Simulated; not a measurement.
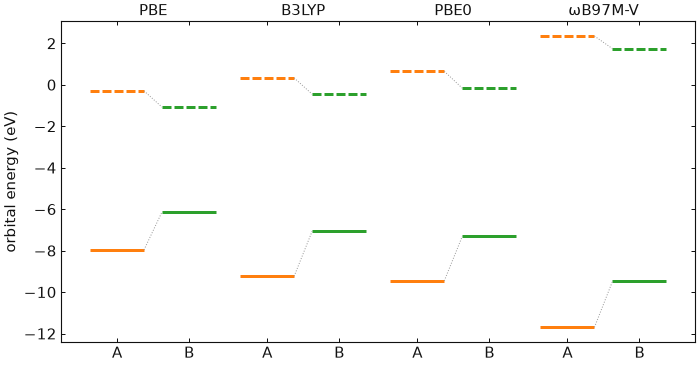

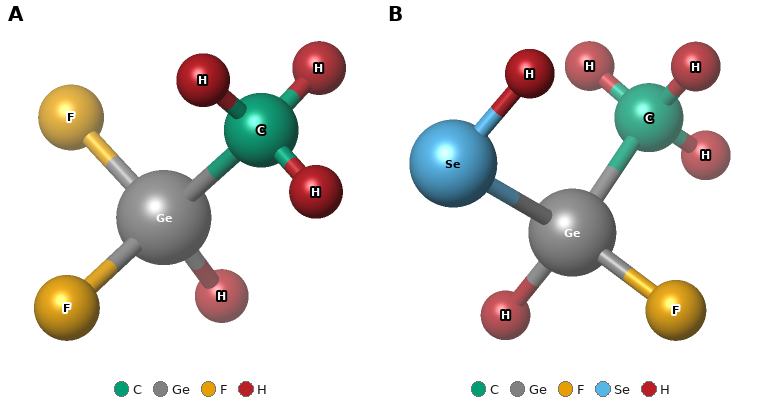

One change: A, CH₄F₂Ge (SMILES [CH3][GeH]([F])[F]), becomes B, CH₅FGeSe (SMILES [CH3][Ge@@H]([F])[SeH]). F on Ge is replaced by SeH. HOMO (solid) and LUMO (dashed) computed in def2-TZVPP at PBE0-D4/def2-TZVP geometries, both minima by their frequencies, gas phase. Empty levels above zero depend strongly on the basis.

Question: What does the change do to HOMO and LUMO?

Answer: PBE: the HOMO rises by 1.83 eV, the LUMO falls by 0.78 eV, and the separation goes from 7.67 to 5.05 eV. B3LYP: the HOMO rises by 2.17 eV, the LUMO falls by 0.78 eV, and the separation goes from 9.57 to 6.61 eV. PBE0: the HOMO rises by 2.15 eV, the LUMO falls by 0.82 eV, and the separation goes from 10.11 to 7.14 eV. ωB97M-V: the HOMO rises by 2.21 eV, the LUMO falls by 0.61 eV, and the separation goes from 14.05 to 11.23 eV.

Question: Do the functionals agree on the effect?

Answer: They agree on the direction for both levels; the HOMO shift lies between 1.83 and 2.21 eV and the LUMO shift between −0.82 and −0.61 eV, while the separations themselves differ by up to 6.4 eV between functionals.
